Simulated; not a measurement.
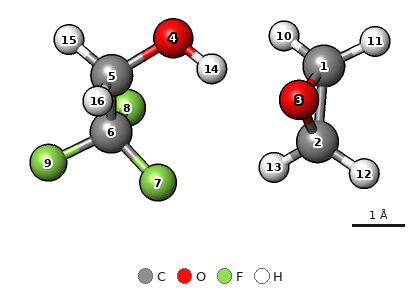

*The input geometry (ball-and-stick view, seen at a tilt; atoms are numbered from 1 in the order of the input).*

Bond lengths as drawn: C–C 1.47 to 1.53 Å, C–F 1.35 to 1.37 Å, C–H 1.10 to 1.12 Å, C–O 1.39 to 1.44 Å and H–O 0.99 Å.

# C$_{4}$H$_{7}$F$_{3}$O$_{2}$: geometry relaxation (part 1 of 2)

The run: geometry relaxation of C$_{4}$H$_{7}$F$_{3}$O$_{2}$. Method and program: RKS PBE0-D4/def2-TZVP.

Figures and captions count atoms from 1; the log counts them from 0 in places.

Log:
```
The last accepted step is kept in [file] (removed where the run ends without a failure and the disk answers)
Engine: dft, x86_64-unknown-linux-gnu
Functional definition: PBE0
  parameter a = 0.25
  parameter kappa = 0.804
  parameter beta = 0.06672455060314922
  exchange = (1 - a)*pbe_x(kappa = kappa, mu = beta*pi^2/3) + a*exact_x
  correlation = pbe_c(beta = beta)
1798 factors; their error is unknown
mean field evaluation 1: about -16487.6666 eV, gradient 6.7e1 eV
mean field evaluation 2: about -16483.4373 eV, gradient 8.5e1 eV
mean field evaluation 4: about -16495.5900 eV, gradient 3.5e0 eV
mean field evaluation 8: about -16495.6307 eV, gradient 7.1e-1 eV
mean field evaluation 16: about -16495.6314 eV, gradient 1.6e-4 eV
mean field -16495.63137258 eV, -606.2032718017 hartree, gradient 4.2e-5 eV, S^2 0.000000; 0 other end points of the search recorded, 0 dependent functions left out
the calculation of the forces begins
reference -16495.63140343 eV, -606.2032729353 hartree; 37, 37 occupied and 284, 284 virtual orbitals, 1798 factors
relax step   1: F+E_penalty+E_count = -16495.88297312 eV  Δ(F+E_penalty+E_count) = +0.000e0 eV  max|allowed force component| = 7.481e-1 eV/Å  Δτ_max = 0.0000 Å  (30 SCF iters, accepted)
these checks for a lower state are left out or cut short: starts, cluster_reference, orbital_swaps, neighbouring_geometries, increment
1798 factors; their error is unknown
mean field -16495.71291293 eV, -606.2062683543 hartree, gradient 1.9e-5 eV, S^2 0.000000; 0 other end points of the search recorded, 0 dependent functions left out
[... from here on the field's lines of each further geometry are left out, up to the last ...]
relax step   2: F+E_penalty+E_count = -16495.95985426 eV  Δ(F+E_penalty+E_count) = -7.688e-2 eV  max|allowed force component| = 3.246e-1 eV/Å  Δτ_max = 0.1250 Å  (30 SCF iters, accepted)
relax step   3: F+E_penalty+E_count = -16495.97321682 eV  Δ(F+E_penalty+E_count) = -1.336e-2 eV  max|allowed force component| = 1.295e-1 eV/Å  Δτ_max = 0.0263 Å  (32 SCF iters, accepted)
relax step   4: F+E_penalty+E_count = -16495.97507987 eV  Δ(F+E_penalty+E_count) = -1.863e-3 eV  max|allowed force component| = 5.438e-2 eV/Å  Δτ_max = 0.0312 Å  (32 SCF iters, accepted)
relax step   5: F+E_penalty+E_count = -16495.97848570 eV  Δ(F+E_penalty+E_count) = -3.406e-3 eV  max|allowed force component| = 9.940e-2 eV/Å  Δτ_max = 0.1026 Å  (31 SCF iters, accepted)
relax step   6: F+E_penalty+E_count = -16495.98084120 eV  Δ(F+E_penalty+E_count) = -2.355e-3 eV  max|allowed force component| = 1.153e-1 eV/Å  Δτ_max = 0.0654 Å  (31 SCF iters, accepted)
relax step   7: F+E_penalty+E_count = -16495.98397601 eV  Δ(F+E_penalty+E_count) = -3.135e-3 eV  max|allowed force component| = 2.227e-1 eV/Å  Δτ_max = 0.1358 Å  (30 SCF iters, accepted)
relax step   8: F+E_penalty+E_count = -16495.98631367 eV  Δ(F+E_penalty+E_count) = -2.338e-3 eV  max|allowed force component| = 1.367e-1 eV/Å  Δτ_max = 0.0360 Å  (31 SCF iters, accepted)
relax step   9: F+E_penalty+E_count = -16495.98859572 eV  Δ(F+E_penalty+E_count) = -2.282e-3 eV  max|allowed force component| = 6.332e-2 eV/Å  Δτ_max = 0.0784 Å  (31 SCF iters, accepted)
relax step  10: F+E_penalty+E_count = -16495.98973365 eV  Δ(F+E_penalty+E_count) = -1.138e-3 eV  max|allowed force component| = 4.835e-2 eV/Å  Δτ_max = 0.1001 Å  (30 SCF iters, accepted)
relax step  11: F+E_penalty+E_count = -16495.99005263 eV  Δ(F+E_penalty+E_count) = -3.190e-4 eV  max|allowed force component| = 3.830e-2 eV/Å  Δτ_max = 0.0208 Å  (32 SCF iters, accepted)
relax step  12: F+E_penalty+E_count = -16495.99022819 eV  Δ(F+E_penalty+E_count) = -1.756e-4 eV  max|allowed force component| = 1.256e-2 eV/Å  Δτ_max = 0.0292 Å  (32 SCF iters, accepted)
relax step  13: F+E_penalty+E_count = -16495.99031021 eV  Δ(F+E_penalty+E_count) = -8.202e-5 eV  max|allowed force component| = 7.813e-3 eV/Å  Δτ_max = 0.0334 Å  (32 SCF iters, accepted)
relax step  14: F+E_penalty+E_count = -16495.99034110 eV  Δ(F+E_penalty+E_count) = -3.088e-5 eV  max|allowed force component| = 5.301e-3 eV/Å  Δτ_max = 0.0242 Å  (32 SCF iters, accepted)
relax step  15: F+E_penalty+E_count = -16495.99035718 eV  Δ(F+E_penalty+E_count) = -1.608e-5 eV  max|allowed force component| = 3.798e-3 eV/Å  Δτ_max = 0.0118 Å  (33 SCF iters, accepted)
relax step  16: F+E_penalty+E_count = -16495.99038082 eV  Δ(F+E_penalty+E_count) = -2.364e-5 eV  max|allowed force component| = 6.580e-3 eV/Å  Δτ_max = 0.0160 Å  (32 SCF iters, accepted)
relax step  17: F+E_penalty+E_count = -16495.99040168 eV  Δ(F+E_penalty+E_count) = -2.086e-5 eV  max|allowed force component| = 1.044e-2 eV/Å  Δτ_max = 0.0189 Å  (32 SCF iters, accepted)
relax step  18: F+E_penalty+E_count = -16495.99040974 eV  Δ(F+E_penalty+E_count) = -8.061e-6 eV  max|allowed force component| = 7.404e-3 eV/Å  Δτ_max = 0.0088 Å  (33 SCF iters, accepted)
the calculation of the forces begins
reference -16495.74895222 eV, -606.2075927737 hartree; 37, 37 occupied and 284, 284 virtual orbitals, 1798 factors
relax step  19: F+E_penalty+E_count = -16495.99041327 eV  Δ(F+E_penalty+E_count) = -3.527e-6 eV  max|allowed force component| = 3.442e-3 eV/Å  Δτ_max = 0.0044 Å  (32 SCF iters, accepted)
1798 factors; their error is unknown
mean field evaluation 160: about -16495.7489 eV, gradient 7.6e-2 eV
```

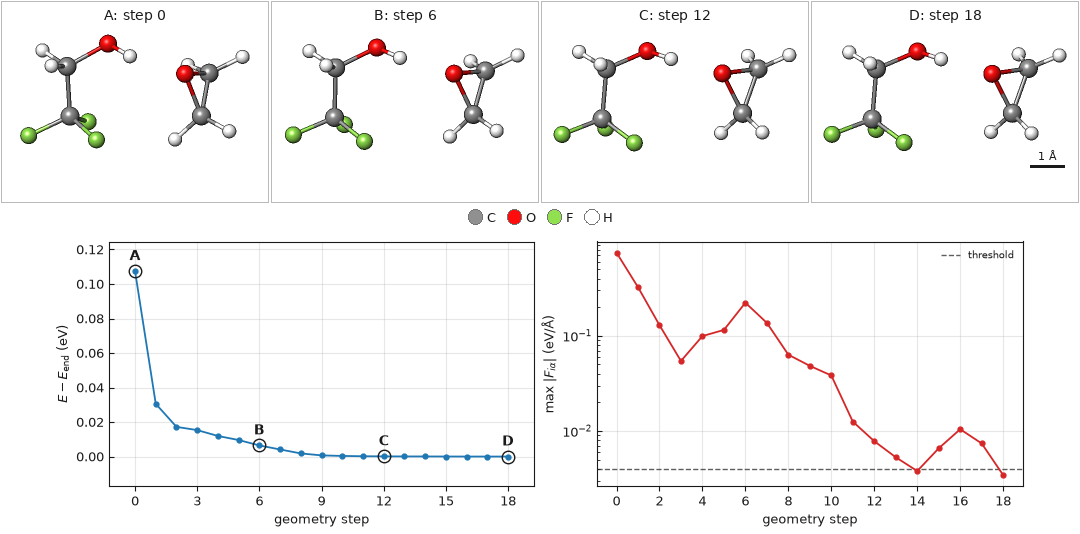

*Frames of the relaxation (ball-and-stick view, seen at a tilt) above the curves, on which the letters mark them (the first geometry is step 0 here and step 1 in the log).*

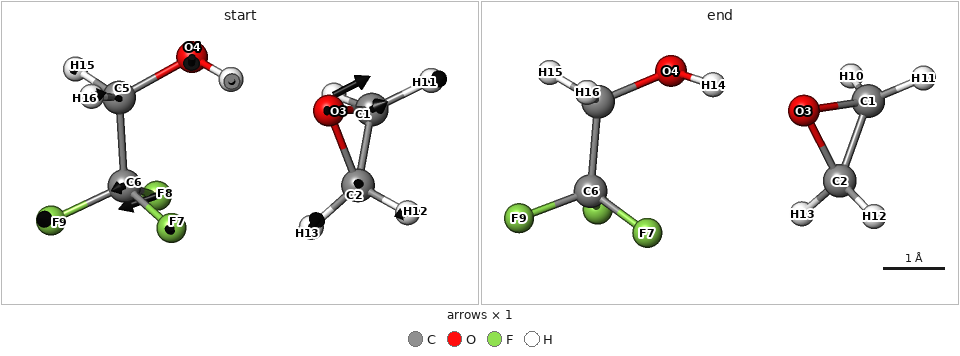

*Before (left) and after (right) the relaxation, at one scale (ball-and-stick view, seen at a tilt). The black arrows give the displacements, at true length.*

The energy falls by 0.107 eV in 18 geometry steps. The largest force component goes from 0.75 to 0.0034 eV/Å. H10 moves most after the best rigid fit: 0.71 Å. By element the largest moves are H 0.71 Å, F 0.69 Å, O 0.46 Å, C 0.39 Å. Among the contacts that change: C6–F7 1.366 → 1.345 Å, C5–H16 1.118 → 1.097 Å, C1–H11 1.105 → 1.085 Å, C1–H10 1.105 → 1.086 Å. (Atoms are counted from 1 in the order of the input.)

```
mean field -16495.74892075 eV, -606.2075916175 hartree, gradient 1.8e-5 eV, S^2 0.000000; 1 other end points of the search recorded, 0 dependent functions left out
the calculation of the forces begins
reference -16495.74895222 eV, -606.2075927737 hartree; 37, 37 occupied and 284, 284 virtual orbitals, 1798 factors
Total energy: -16495.99044473 eV, -606.2164674599 hartree
Atom 0 at    -3.099529     1.251988     0.382606 Å, force    -0.001213    -0.000309     0.000859 eV/Å
Atom 1 at    -2.692571     0.465157    -0.773690 Å, force     0.001647     0.002678     0.000606 eV/Å
Atom 2 at    -1.956928     1.622821    -0.385717 Å, force    -0.000574    -0.002072    -0.001204 eV/Å
Atom 3 at     0.142415     0.845064     1.205401 Å, force    -0.000186     0.000346    -0.000113 eV/Å
Atom 4 at     1.351943     0.607571     0.568564 Å, force     0.000635     0.000050    -0.000799 eV/Å
Atom 5 at     1.337603    -0.672299    -0.243483 Å, force    -0.003442    -0.001785    -0.001143 eV/Å
Atom 6 at     0.412203    -0.628885    -1.218230 Å, force     0.003248    -0.000113     0.003241 eV/Å
Atom 7 at     1.068877    -1.746348     0.502125 Å, force     0.000873     0.002528    -0.001812 eV/Å
Atom 8 at     2.525929    -0.870140    -0.830066 Å, force    -0.000583    -0.000082     0.000071 eV/Å
Atom 9 at    -2.877613     0.883804     1.379905 Å, force    -0.000022     0.000252    -0.000674 eV/Å
Atom 10 at    -3.938330     1.935971     0.300737 Å, force     0.000156    -0.000124     0.000309 eV/Å
Atom 11 at    -3.231558     0.569870    -1.709985 Å, force     0.000200    -0.000478     0.000304 eV/Å
Atom 12 at    -2.174941    -0.476569    -0.623400 Å, force    -0.000298     0.000061    -0.000240 eV/Å
Atom 13 at    -0.504978     1.190293     0.562468 Å, force     0.000249    -0.000261     0.000179 eV/Å
Atom 14 at     2.131408     0.494426     1.326016 Å, force    -0.000532     0.000015    -0.000282 eV/Å
Atom 15 at     1.652098     1.413556    -0.112792 Å, force    -0.000155    -0.000706     0.000698 eV/Å
Dipole moment:    -0.485325     0.203787    -0.064672 e Å
```

Trajectory as extended XYZ (Å, eV, eV/Å), 19 frames, from step=1 to step=19:
```
16
Properties=species:S:1:pos:R:3:forces:R:3 step=1 energy=-16495.88297
C    -2.8571    0.9664    0.4659    0.0191  -0.0160  -0.1028
C    -2.6586    0.4907   -0.9134   -0.0691   0.0283   0.0887
O    -2.0280    1.7000   -0.4568   -0.3910  -0.4982   0.0988
O     0.1857    1.2779    1.0692   -0.0077  -0.0347  -0.7481
C     1.3475    0.6977    0.5656    0.5184   0.0229   0.0342
C     1.1040   -0.6389   -0.1298   -0.1723  -0.1738  -0.1823
F     0.3593   -0.4754   -1.2636    0.5008  -0.1818   0.6703
F     0.4350   -1.5106    0.6547    0.4066   0.4121  -0.4972
F     2.2720   -1.2125   -0.4975   -0.6946   0.2886   0.2094
H    -2.2993    0.4822    1.2877   -0.3351   0.2828  -0.4844
H    -3.7998    1.4707    0.7460    0.5706  -0.2671  -0.2079
H    -3.4556    0.6444   -1.6639    0.4733  -0.0390   0.4568
H    -1.9765   -0.3553   -1.1044   -0.3905   0.5289   0.1346
H    -0.4230    1.5196    0.3240    0.3623  -0.1487   0.5526
H     2.0367    0.4943    1.4123   -0.3997   0.0951  -0.4025
H     1.9039    1.3351   -0.1655   -0.3911  -0.2995   0.3798
16
Properties=species:S:1:pos:R:3:forces:R:3 step=2 energy=-16495.95985
C    -2.9239    0.9803    0.4584    0.1328   0.0763  -0.1095
C    -2.7181    0.4961   -0.9054    0.0402   0.1475   0.0327
O    -2.0306    1.6633   -0.4366   -0.3115  -0.3107   0.0810
O     0.2235    1.2491    1.0662   -0.0967   0.0204  -0.3084
C     1.3908    0.6952    0.5606    0.1587  -0.0318  -0.0193
C     1.1624   -0.6389   -0.1282   -0.1118  -0.1455  -0.1718
F     0.4250   -0.4922   -1.2565    0.1882  -0.0446   0.3246
F     0.5090   -1.5158    0.6486    0.1741   0.1943  -0.1791
F     2.3288   -1.1974   -0.4903   -0.2326   0.1168   0.0883
H    -2.4238    0.4707    1.2853   -0.1284   0.1111  -0.1699
H    -3.8308    1.5365    0.7070    0.2111  -0.1197  -0.0687
H    -3.4737    0.6987   -1.6682    0.1649  -0.0435   0.1716
H    -2.0827   -0.3729   -1.0785   -0.1198   0.1561   0.0451
H    -0.4005    1.4666    0.3388    0.1829  -0.0634   0.2755
H     2.0765    0.5074    1.3972   -0.1279   0.0373  -0.1221
H     1.9141    1.3395   -0.1682   -0.1242  -0.1006   0.1300
16
Properties=species:S:1:pos:R:3:forces:R:3 step=3 energy=-16495.97322
C    -2.9293    0.9905    0.4532    0.0891   0.0805  -0.0713
C    -2.7133    0.4998   -0.8999    0.0475   0.0933   0.0139
O    -2.0372    1.6692   -0.4366   -0.1121  -0.1295   0.0416
O     0.2221    1.2295    1.0705   -0.0238  -0.0085   0.0393
C     1.3894    0.6889    0.5561   -0.0069  -0.0188  -0.0166
C     1.1683   -0.6417   -0.1323   -0.0318  -0.0174  -0.0414
F     0.4273   -0.5004   -1.2482   -0.0090   0.0053   0.0058
F     0.5323   -1.5212    0.6441   -0.0007  -0.0192   0.0326
F     2.3336   -1.1863   -0.4982    0.0451   0.0015  -0.0118
H    -2.4387    0.4918    1.2820   -0.0035  -0.0158   0.0384
H    -3.8341    1.5405    0.6875   -0.0257   0.0135   0.0094
H    -3.4615    0.6915   -1.6615   -0.0158  -0.0048  -0.0287
H    -2.0766   -0.3625   -1.0595    0.0095  -0.0333  -0.0080
H    -0.4055    1.4499    0.3586   -0.0029   0.0257  -0.0150
H     2.0761    0.5078    1.3844    0.0260   0.0024   0.0343
H     1.8932    1.3391   -0.1697    0.0150   0.0252  -0.0226
16
Properties=species:S:1:pos:R:3:forces:R:3 step=4 energy=-16495.97508
C    -2.9433    0.9996    0.4514    0.0521   0.0414  -0.0291
C    -2.7179    0.4997   -0.8973    0.0276   0.0377   0.0014
O    -2.0367    1.6626   -0.4314   -0.0513  -0.0544   0.0198
O     0.2249    1.2179    1.0768   -0.0150  -0.0116   0.0206
C     1.3938    0.6861    0.5551    0.0024   0.0016  -0.0032
C     1.1789   -0.6445   -0.1363   -0.0188   0.0026  -0.0087
F     0.4310   -0.5056   -1.2471   -0.0116  -0.0034  -0.0013
F     0.5540   -1.5304    0.6425    0.0072  -0.0169   0.0154
F     2.3473   -1.1789   -0.5092    0.0217   0.0036  -0.0116
H    -2.4682    0.4988    1.2890   -0.0083  -0.0041   0.0157
H    -3.8456    1.5596    0.6733   -0.0153   0.0085   0.0062
H    -3.4560    0.6948   -1.6686   -0.0067  -0.0057  -0.0154
H    -2.0889   -0.3711   -1.0455    0.0011  -0.0133  -0.0040
H    -0.4030    1.4467    0.3677    0.0030   0.0059  -0.0071
H     2.0856    0.5079    1.3810    0.0085   0.0022   0.0093
H     1.8903    1.3431   -0.1707    0.0033   0.0061  -0.0081
16
Properties=species:S:1:pos:R:3:forces:R:3 step=5 energy=-16495.97849
C    -2.9844    1.0385    0.4427   -0.0465  -0.0463   0.0326
C    -2.7214    0.5020   -0.8878   -0.0372  -0.0865  -0.0043
O    -2.0307    1.6529   -0.4191    0.0693   0.0756   0.0162
O     0.2240    1.1637    1.1061    0.0227  -0.0270  -0.0223
C     1.3997    0.6756    0.5524   -0.0055   0.0389   0.0144
C     1.2118   -0.6557   -0.1489    0.0275  -0.0185   0.0529
F     0.4241   -0.5330   -1.2334    0.0212  -0.0325   0.0296
F     0.6469   -1.5739    0.6421    0.0590   0.0565  -0.0776
F     2.3915   -1.1399   -0.5633   -0.0994   0.0265   0.0081
H    -2.5596    0.5394    1.3117   -0.0237   0.0473  -0.0740
H    -3.8824    1.6261    0.6184    0.0578  -0.0268  -0.0143
H    -3.4256    0.6976   -1.6930    0.0372  -0.0122   0.0412
H    -2.1116   -0.3918   -0.9923   -0.0396   0.0630   0.0045
H    -0.4104    1.4137    0.4097    0.0127  -0.0151  -0.0020
H     2.1161    0.5121    1.3625   -0.0302   0.0042  -0.0390
H     1.8581    1.3589   -0.1772   -0.0253  -0.0469   0.0341
16
Properties=species:S:1:pos:R:3:forces:R:3 step=6 energy=-16495.98084
C    -3.0022    1.0609    0.4371   -0.0447  -0.0450   0.0271
C    -2.7193    0.5041   -0.8812   -0.0410  -0.0870   0.0094
O    -2.0236    1.6523   -0.4129    0.0641   0.0737   0.0149
O     0.2162    1.1283    1.1211    0.0321  -0.0335  -0.0276
C     1.3963    0.6692    0.5515   -0.0106   0.0436   0.0153
C     1.2293   -0.6621   -0.1550    0.0331  -0.0331   0.0556
F     0.4160   -0.5541   -1.2218    0.0273  -0.0332   0.0279
F     0.7065   -1.6006    0.6415    0.0584   0.0680  -0.0852
F     2.4133   -1.1118   -0.5970   -0.1153   0.0301   0.0145
H    -2.6015    0.5681    1.3211   -0.0201   0.0435  -0.0778
H    -3.8958    1.6620    0.5876    0.0599  -0.0288  -0.0154
H    -3.4052    0.6976   -1.7025    0.0386  -0.0094   0.0417
H    -2.1187   -0.3984   -0.9621   -0.0398   0.0655   0.0029
H    -0.4213    1.3878    0.4311    0.0061  -0.0112  -0.0037
H     2.1258    0.5168    1.3518   -0.0265   0.0043  -0.0341
H     1.8303    1.3664   -0.1796   -0.0214  -0.0476   0.0344
16
Properties=species:S:1:pos:R:3:forces:R:3 step=7 energy=-16495.98398
C    -3.0273    1.1065    0.4268   -0.0008  -0.0072  -0.0214
C    -2.7150    0.5099   -0.8673   -0.0240  -0.0312   0.0239
O    -2.0078    1.6571   -0.4074   -0.0115   0.0033   0.0446
O     0.1887    1.0508    1.1453    0.0686  -0.0402  -0.0601
C     1.3811    0.6559    0.5514   -0.0237   0.0228   0.0199
C     1.2643   -0.6757   -0.1649    0.0284  -0.1172   0.0096
F     0.4017   -0.6035   -1.1979    0.0999  -0.0495   0.0916
F     0.8307   -1.6556    0.6393    0.0918   0.1745  -0.1617
F     2.4564   -1.0496   -0.6608   -0.2227   0.0490   0.0605
H    -2.6641    0.6291    1.3347   -0.0175   0.0366  -0.0686
H    -3.9111    1.7314    0.5340    0.0681  -0.0403  -0.0158
H    -3.3702    0.6973   -1.7145    0.0356  -0.0148   0.0399
H    -2.1300   -0.4053   -0.9069   -0.0412   0.0574   0.0010
H    -0.4519    1.3285    0.4644    0.0070   0.0033   0.0112
H     2.1334    0.5293    1.3348   -0.0298   0.0136  -0.0196
H     1.7672    1.3803   -0.1806   -0.0280  -0.0601   0.0450
```

Time and hardware: the PBE0-D4/def2-TZVP relaxation behind this (16 atoms in its input) needed 5.1 min (wall time) on 4 threads of Intel Xeon at 2.5 GHz (Skylake/Cascade Lake), with a peak memory of 1.2 GiB. Launch command: `dft run input.yaml --threads 4 --pin off --max-ram 10240MiB --backend cpu --events-out ev --progress --plain --runs-dir out`. The host was shared with other jobs. The program was a development build.
